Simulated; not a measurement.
C2H8AlNO···H2

The calculation's input:

```
crystal:
  periodic: [false, false, false]
  atoms:
    - { symbol: Al, position_ang: [-0.277718, -0.41396, -0.36163] }
    - { symbol: O, position_ang: [1.256066, 0.217905, 0.364279] }
    - { symbol: C, position_ang: [1.826871, 1.469446, 0.109465] }
    - { symbol: C, position_ang: [-0.770833, -2.253505, 0.030489] }
    - { symbol: "N", position_ang: [-1.205796, 0.671144, -1.420348] }
    - { symbol: H, position_ang: [-0.283972, 0.350392, 2.032294] }
    - { symbol: H, position_ang: [-0.934993, 0.331647, 2.279553] }
    - { symbol: H, position_ang: [2.537944, 1.714746, 0.910158] }
    - { symbol: H, position_ang: [2.385012, 1.483354, -0.839955] }
    - { symbol: H, position_ang: [1.08677, 2.287296, 0.070046] }
    - { symbol: H, position_ang: [-0.535229, -2.500686, 1.071627] }
    - { symbol: H, position_ang: [-1.837601, -2.445524, -0.129824] }
    - { symbol: H, position_ang: [-0.211753, -2.954429, -0.600762] }
    - { symbol: H, position_ang: [-0.941988, 1.613029, -1.674529] }
    - { symbol: H, position_ang: [-2.092581, 0.429045, -1.840863] }
basis:
  gaussian: { orbitals: "6-31G*" }
hamiltonian:
  xc: pbe0
  dispersion: d4
relax:
  f_tol: 0.03
  max_steps: 50
output:
  orbitals: {}
```

Launched as:

```sh
dft run input.yaml --threads 2 --pin off --max-ram 3072MiB --backend cpu --events-out ev --progress --plain --runs-dir out
```

The fields are those of the relaxed geometry.

Computed with RKS PBE0-D4/6-31G* in the program.

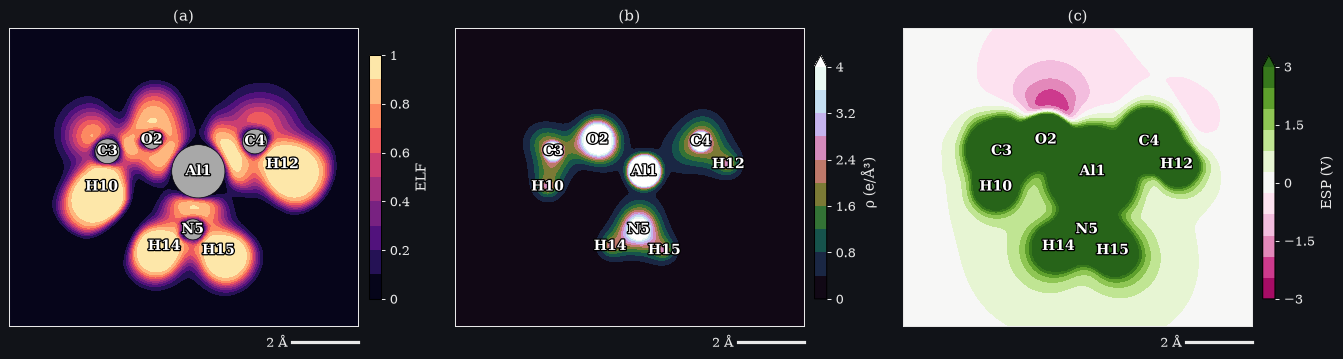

Figure 1. (a) ELF; (b) electron density; (c) electrostatic potential on the plane of atoms Al1, N5 and H14. Grey discs cover the atomic cores in the ELF map.

**Describe what can be read from this map.**

Atoms in the plane: Al, O, C, N and H.
C–O (1.40 Å): ρ is about 2.1 e/Å³ halfway, with its minimum of 1.8 e/Å³ about 0.5 Å from C; the ELF peaks at about 0.90 between the atoms; a shared but strongly polarised pair.
Al–O (1.71 Å): ρ is about 0.8 e/Å³ halfway; the ELF peaks at about 0.85 in the valence shell of O, 0.6 Å from its nucleus, and is about 0.40 at the midpoint.
Al–N (1.78 Å): ρ is about 0.81 e/Å³ halfway; the ELF peaks at about 0.90 in the valence shell of N, 0.7 Å from its nucleus, and is about 0.65 at the midpoint.
C–Al (1.95 Å): ρ at the midpoint is about 0.73 e/Å³; the ELF peaks at about 0.95 between the atoms (a shared but strongly polarised pair).
N–H (1.01 Å): ρ at the midpoint is about 2.8 e/Å³; the ELF climbs to about 1 towards the hydrogen, as it does in any bond to H (a covalent bond by its length).
The ELF also peaks beside O2, away from the bonds: lone-pair regions.
Outside the dense part of the complex the potential is most negative (−2.3 V) near O2.

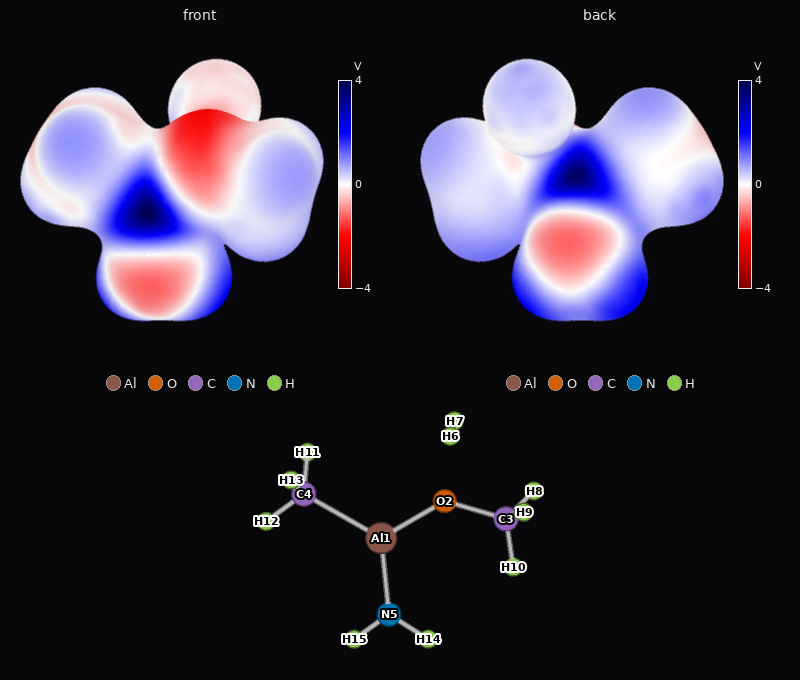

Figure 2. The electrostatic potential painted on the density surface at 0.004 e/bohr³, seen from the front and from behind; red is negative and blue positive. The bare structure is drawn below in the same view.

**Where is the surface potential most negative and most positive?**

The most negative region (about −1.9 V) lies over O2, the most positive (about +3.5 V) over Al1. O2 is a likely acceptor of a hydrogen bond.

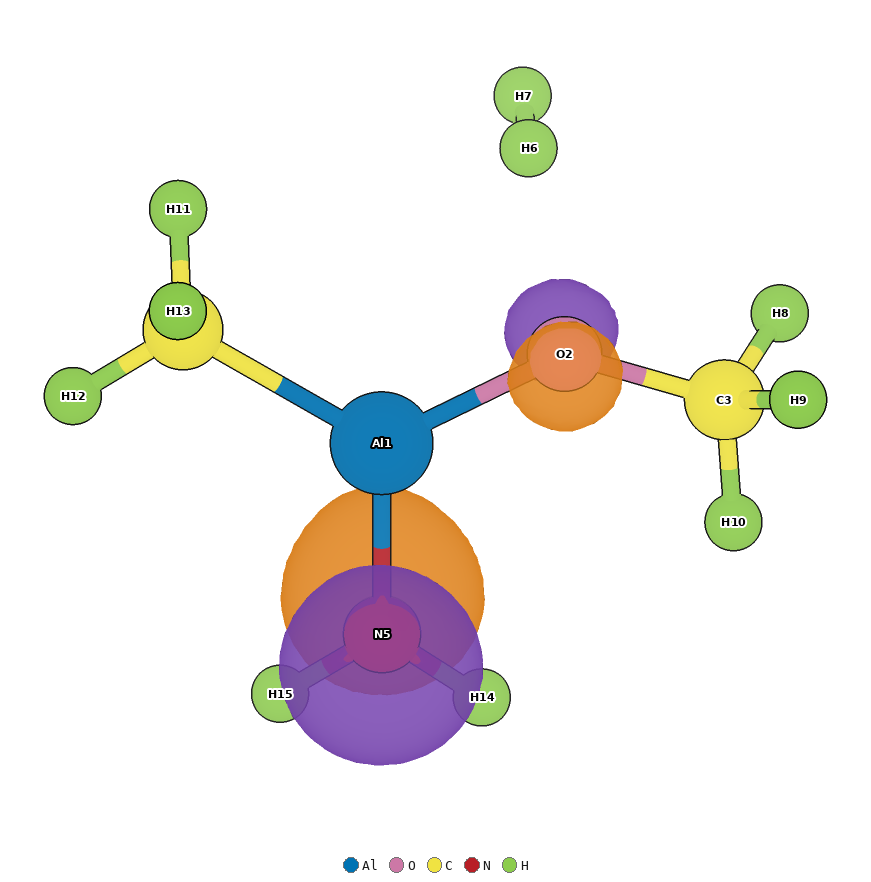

Figure 3. The HOMO at ±0.2 Å⁻³ᐟ² (orange and purple are the two phases), seen across its widest extent.

**Describe this orbital and give its energy.**

By Hirshfeld shares it lies mainly on N5 (about 65 %) and O2 (about 10 %). Its energy is −6.93 eV.

Timing: the PBE0-D4/6-31G* relaxation behind this (15 atoms in its input) took 79 s (wall time) on 2 threads of Arm Neoverse V1, with a peak memory of 0.22 GiB. The host was shared with other jobs. The program was a development build.
